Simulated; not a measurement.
# C2H5NOSi: harmonic frequencies at the relaxed geometry from a Python script

At which frequencies does C2H5NOSi vibrate? The task is harmonic frequencies at the relaxed geometry, for C2H5NOSi.

All numbers are computed with the Python package of the program. Level of theory: B3LYP/def2-SVP.

**1. Starting point**

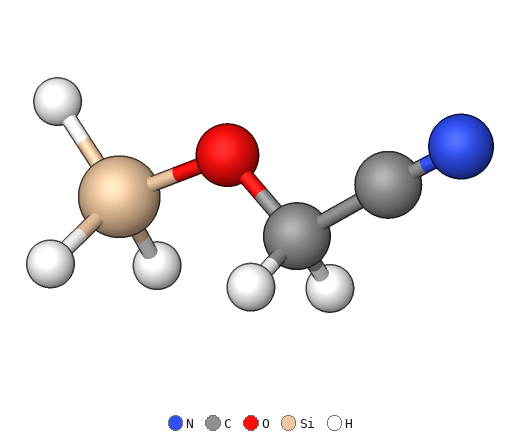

The starting structure, viewed from a chosen angle; nitrogen blue, carbon grey, oxygen red, silicon light orange, hydrogen white.

The script reads c2h5nosi.xyz:

```xyz
10

N     3.34680   -0.35800   -0.58890
C     2.20370   -0.44060   -0.39940
C     0.75560   -0.58340   -0.16140
O     0.15050    0.69660    0.01390
Si   -1.48560    0.74950    0.29490
H     0.30500   -1.09870   -1.01960
H     0.60320   -1.19810    0.73520
H    -2.17750    0.10620   -0.84650
H    -1.92670    2.15440    0.44940
H    -1.77500   -0.02790    1.52250
```

**2. The code**

Contents of freq.py:

```python
'''Vibrations and zero-point energy of C2H5NOSi.'''

import logging
import sys

import dft as az
from ase import Atoms
from ase.thermochemistry import IdealGasThermo
import numpy as np

logging.basicConfig(stream=sys.stdout, format='%(levelname)s %(message)s')
logger = logging.getLogger('c2h5nosi')
logger.setLevel(logging.INFO)

mol = az.Crystal.molecule_from_extxyz('c2h5nosi.xyz')

calc = (
    mol.calculation()
    .basis(gaussian='def2-SVP')
    .functional('b3lyp')
)
symbols = [site.symbol for site in mol.cartesian_sites]
start = np.array([site.position_ang for site in mol.cartesian_sites], dtype=float)
data = calc.relax(force_tolerance=0.003, max_steps=100).run(threads=1, backend='cpu').report
end = np.array(data['positions_ang'])

logger.info('final positions (A) and the move of each atom')
for symbol, xyz, old in zip(symbols, end, start):
    logger.info(f'{symbol:2s} {xyz[0]:10.5f} {xyz[1]:10.5f} {xyz[2]:10.5f}   {np.linalg.norm(xyz - old):7.4f}')

# same settings at the minimum
minimum = az.Crystal.molecule()
for symbol, place in zip(symbols, end):
    minimum = minimum.atom(symbol, place.tolist())
vibrating = (
    minimum.calculation()
    .basis(gaussian='def2-SVP')
    .functional('b3lyp')
    .phonons(temperatures=(298.15, 498.15, 100))
)
vib = vibrating.run(threads=1, backend='cpu').report['vibrations']
sums = vib['harmonic_sums']
modes = [m['omega_inv_cm'] for m in sums['modes_at_gamma'] if m['rigid_motion'] == 'no']
for number, w in enumerate(modes, start=1):
    logger.info(f'mode {number:2d} {w:9.1f} 1/cm {w / 8065.544 * 1000:8.2f} meV')
print('imaginary modes:', sum(w < 0 for w in modes), ' zero-point energy:', round(sums['zero_point_energy_ev'], 4), 'eV')
# rigid rotor and ideal gas, symmetry number taken as one
gas = IdealGasThermo(vib_energies=[w / 8065.544 for w in modes if w > 0], geometry='linear' if len(modes) == 3 * len(symbols) - 5 else 'nonlinear',
                     atoms=Atoms(symbols, positions=end), symmetrynumber=1, spin=0.0)
logger.info(f'H(298 K) - E = {gas.get_enthalpy(298.15, verbose=False):.4f} eV')
logger.info(f'S(298 K, 1 bar) = {96485.33 * gas.get_entropy(298.15, 1e5, verbose=False):.1f} J/(mol K) with symmetry number 1')
```

**3. The calls as engine input**

The package turns the script's settings into the engine's input (first run):

```yaml
crystal:
  periodic: [false, false, false]
  atoms:
    - { symbol: "N", position_ang: [3.3468, -0.358, -0.5889] }
    - { symbol: C, position_ang: [2.2037, -0.4406, -0.3994] }
    - { symbol: C, position_ang: [0.7556, -0.5834, -0.1614] }
    - { symbol: O, position_ang: [0.1505, 0.6966, 0.0139] }
    - { symbol: Si, position_ang: [-1.4856, 0.7495, 0.2949] }
    - { symbol: H, position_ang: [0.305, -1.0987, -1.0196] }
    - { symbol: H, position_ang: [0.6032, -1.1981, 0.7352] }
    - { symbol: H, position_ang: [-2.1775, 0.1062, -0.8465] }
    - { symbol: H, position_ang: [-1.9267, 2.1544, 0.4494] }
    - { symbol: H, position_ang: [-1.775, -0.0279, 1.5225] }
basis:
  gaussian:
    orbitals: def2-SVP
hamiltonian:
  xc: b3lyp
relax:
  f_tol: 0.003
  max_steps: 100
```

**4. Launch**

On the command line:

```bash
python freq.py
```

Log:

```text
INFO final positions (A) and the move of each atom
INFO N     3.34847   -0.22214   -0.58150    0.1361
INFO C     2.21868   -0.39615   -0.39940    0.0469
INFO C     0.78317   -0.63432   -0.16899    0.0584
INFO O     0.11044    0.57987    0.01408    0.1234
INFO Si   -1.53470    0.74962    0.30323    0.0498
INFO H     0.39359   -1.19905   -1.03931    0.1353
INFO H     0.69140   -1.29832    0.71352    0.1353
INFO H    -2.32088    0.17450   -0.82891    0.1598
INFO H    -1.77532    2.20682    0.42664    0.1618
INFO H    -1.91484    0.03917    1.56074    0.1597
INFO mode  1      35.2 1/cm     4.37 meV
INFO mode  2     120.0 1/cm    14.87 meV
INFO mode  3     131.2 1/cm    16.26 meV
INFO mode  4     245.2 1/cm    30.40 meV
INFO mode  5     363.9 1/cm    45.12 meV
INFO mode  6     512.3 1/cm    63.51 meV
INFO mode  7     712.6 1/cm    88.35 meV
INFO mode  8     728.9 1/cm    90.37 meV
INFO mode  9     824.0 1/cm   102.16 meV
INFO mode 10     939.8 1/cm   116.52 meV
INFO mode 11     940.3 1/cm   116.58 meV
INFO mode 12     961.7 1/cm   119.23 meV
INFO mode 13     987.9 1/cm   122.49 meV
INFO mode 14    1016.9 1/cm   126.08 meV
INFO mode 15    1177.5 1/cm   145.99 meV
INFO mode 16    1269.4 1/cm   157.39 meV
INFO mode 17    1406.8 1/cm   174.42 meV
INFO mode 18    1467.7 1/cm   181.97 meV
INFO mode 19    2214.2 1/cm   274.53 meV
INFO mode 20    2217.2 1/cm   274.90 meV
INFO mode 21    2280.9 1/cm   282.79 meV
INFO mode 22    2390.2 1/cm   296.34 meV
INFO mode 23    2985.1 1/cm   370.11 meV
INFO mode 24    3024.5 1/cm   374.99 meV
imaginary modes: 0  zero-point energy: 1.7949 eV
INFO H(298 K) - E = 2.0018 eV
INFO S(298 K, 1 bar) = 342.5 J/(mol K) with symmetry number 1
```

It took 3 min on 1 thread of Intel Xeon at 2.80GHz (Skylake/Cascade Lake), shared host; peak memory 0.34 GiB.

**5. Inputs of later runs**

The engine's inputs for the other runs:

Run 2, against run 1:

```diff
@@ -4,10 +4,10 @@
-    - { symbol: "N", position_ang: [3.3468, -0.358, -0.5889] }
-    - { symbol: C, position_ang: [2.2037, -0.4406, -0.3994] }
-    - { symbol: C, position_ang: [0.7556, -0.5834, -0.1614] }
-    - { symbol: O, position_ang: [0.1505, 0.6966, 0.0139] }
-    - { symbol: Si, position_ang: [-1.4856, 0.7495, 0.2949] }
-    - { symbol: H, position_ang: [0.305, -1.0987, -1.0196] }
-    - { symbol: H, position_ang: [0.6032, -1.1981, 0.7352] }
-    - { symbol: H, position_ang: [-2.1775, 0.1062, -0.8465] }
-    - { symbol: H, position_ang: [-1.9267, 2.1544, 0.4494] }
-    - { symbol: H, position_ang: [-1.775, -0.0279, 1.5225] }
+    - { symbol: "N", position_ang: [3.3484666377651577, -0.22214333132893832, -0.5815000170795314] }
+    - { symbol: C, position_ang: [2.2186789230124013, -0.3961501289459579, -0.3993997837220466] }
+    - { symbol: C, position_ang: [0.7831718249927533, -0.6343197573884056, -0.16898886561066315] }
+    - { symbol: O, position_ang: [0.11043623729009357, 0.5798678169965038, 0.01407979007354175] }
+    - { symbol: Si, position_ang: [-1.5346994011414654, 0.7496199218795923, 0.30322798905498555] }
+    - { symbol: H, position_ang: [0.3935875149806555, -1.199046914380778, -1.0393067339072546] }
+    - { symbol: H, position_ang: [0.6914000170189681, -1.2983226765701132, 0.7135214081310651] }
+    - { symbol: H, position_ang: [-2.32088323315388, 0.17450082687993518, -0.8289104264090504] }
+    - { symbol: H, position_ang: [-1.7753152721686611, 2.2068232148273057, 0.4266362046929573] }
+    - { symbol: H, position_ang: [-1.9148432485960236, 0.0391710280308565, 1.5607404347759957] }
@@ -19,3 +19,5 @@
-relax:
-  f_tol: 0.003
-  max_steps: 100
+phonons:
+  temperatures:
+    t_min: 298.15
+    t_max: 498.15
+    t_step: 100.0
```

**6. Run by run**

One row for each of the 2 runs:

```tsv
run	kind of run	energy from run 2 (eV)	SCF cycles in all	CPU time (s)
1	relaxation	0.0000	78	33
2	phonons	0.0000	352	150
```

**7. Path of the relaxation of run 1**

Relaxation path:

```csv
step,E - E(step 1) (eV),largest force component (eV/Å)
1,0.0000,1.0217
2,-0.0349,0.5495
3,-0.0539,0.1943
4,-0.0568,0.1848
5,-0.0583,0.0995
6,-0.0591,0.0348
7,-0.0593,0.0051
8,-0.0593,0.0024
```

Step 1 is the start.

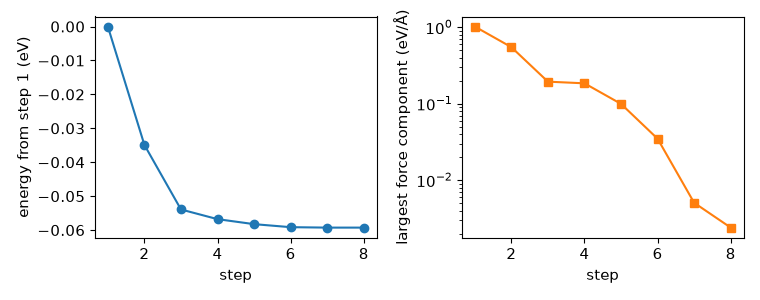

Energy and largest force along the relaxation.

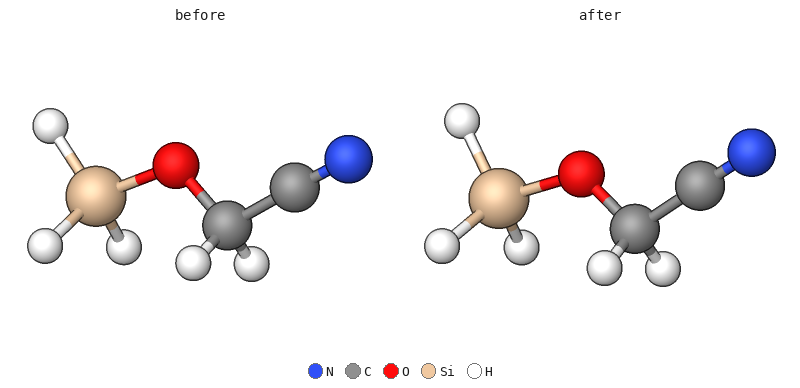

The structure before (left) and after (right) the relaxation, drawn at the same scale.

Before: Bond lengths: N1–C2 1.162 Å, C2–C3 1.474 Å, C3–O4 1.427 Å, O4–Si5 1.661 Å, C3–H6 1.098 Å, C3–H7 1.098 Å, Si5–H8 1.482 Å, Si5–H9 1.481 Å, Si5–H10 1.482 Å. Angles: N1–C2–C3 178.5°, C2–C3–O4 110.5°, C2–C3–H6 108.8°, C2–C3–H7 108.8°, O4–C3–H6 110.1°, O4–C3–H7 110.1°, H6–C3–H7 108.6°, C3–O4–Si5 117.9°, O4–Si5–H8 108.4°, O4–Si5–H9 110.0°, O4–Si5–H10 108.4°, H8–Si5–H9 110.7°, H8–Si5–H10 108.6°, H9–Si5–H10 110.7°.

After: Bond lengths: N1–C2 1.158 Å, C2–C3 1.473 Å, C3–O4 1.400 Å, O4–Si5 1.679 Å, C3–H6 1.108 Å, C3–H7 1.108 Å, Si5–H8 1.494 Å, Si5–H9 1.482 Å, Si5–H10 1.494 Å. Angles: N1–C2–C3 179.3°, C2–C3–O4 110.4°, C2–C3–H6 107.6°, C2–C3–H7 107.6°, O4–C3–H6 112.1°, O4–C3–H7 112.1°, H6–C3–H7 106.9°, C3–O4–Si5 125.5°, O4–Si5–H8 110.3°, O4–Si5–H9 105.8°, O4–Si5–H10 110.3°, H8–Si5–H9 110.9°, H8–Si5–H10 108.7°, H9–Si5–H10 110.9°.

**8. Vibrations**

Frequencies (cm⁻¹; negative: imaginary): 35, 120, 131, 245, 364, 512, 713, 729, 824, 940, 940, 962, 988, 1017, 1177, 1269, 1407, 1468, 2214, 2217, 2281, 2390, 2985, 3025.

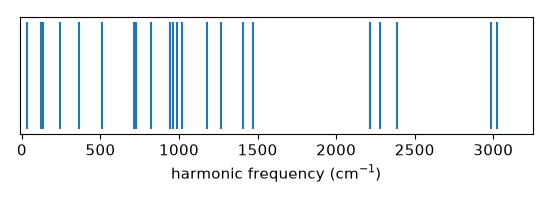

The harmonic frequencies as lines of equal height (no intensities).

**9. Outcome**

| quantity | value |
| --- | --- |
| runs compared | 2 |
| moves of the relaxation of run 1 | 7 |
| energy gained in run 1 | 0.059 eV |
| last largest force component of run 1 | 0.0024 eV/Å |
| highest frequency | 3025 cm⁻¹ |
| imaginary modes | 0 |
| zero-point energy | 1.795 eV |

In CPU time, run 2 (phonons) cost about 4.4 times as much as run 1 (relaxation). Run 1: After 7 moves the largest shift is 0.162 Å, of atom 9 (H). All frequencies are real, so the geometry is a minimum. The values are harmonic; measured fundamentals also hold anharmonic shifts, mostly downward for stretches. The frequencies are harmonic and unscaled, in a modest basis. b3lyp holds the VWN-RPA fit, as in Gaussian; the form of ORCA and Turbomole is b3lyp5. The entropy takes a symmetry number of 1; a symmetric molecule's is lower by R ln(sigma).
